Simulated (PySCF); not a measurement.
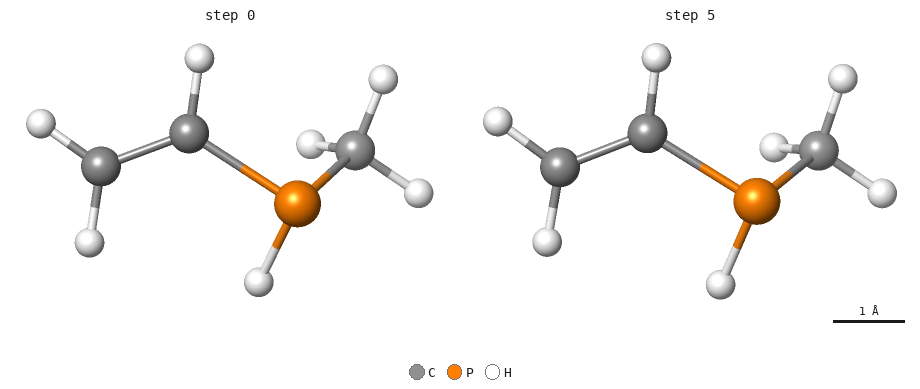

The structure of C$_{3}$H$_{7}$P before (left) and after (right) a relaxation, at one scale.

A ball-and-stick model, seen at a tilt.

The start comes from GFN2-xTB. Its atoms were then displaced at random by about 0.01 Å.

Level of theory: PySCF, PBE0-D3(BJ)/def2-SVP geometry optimisation, gas phase. 

Question: Summarise the run.

Answer: After 5 geometry steps the energy has fallen by 13.9 kJ/mol. The largest move after the best rigid fit is that of an H atom, 0.11 Å. Largest moves by element: H 0.11 Å, C 0.06 Å, P 0.04 Å. Near-neighbour distances that change, for instance: C–H 1.041 → 1.095 Å, C–P 1.810 → 1.857 Å, C–H 1.062 → 1.099 Å, H–P 1.406 → 1.429 Å. Bond angles that change, for instance: C–P–C 97.2° → 100.5°, C–C–H 123.9° → 121.4°, H–C–H 105.1° → 107.5°.

Cost: the PBE0-D3(BJ)/def2-SVP geometry optimisation behind this (11 atoms in its input) took 16 s of wall time on one thread of Arm Neoverse V1, with a peak memory of 0.39 GiB. The host was shared with other jobs.
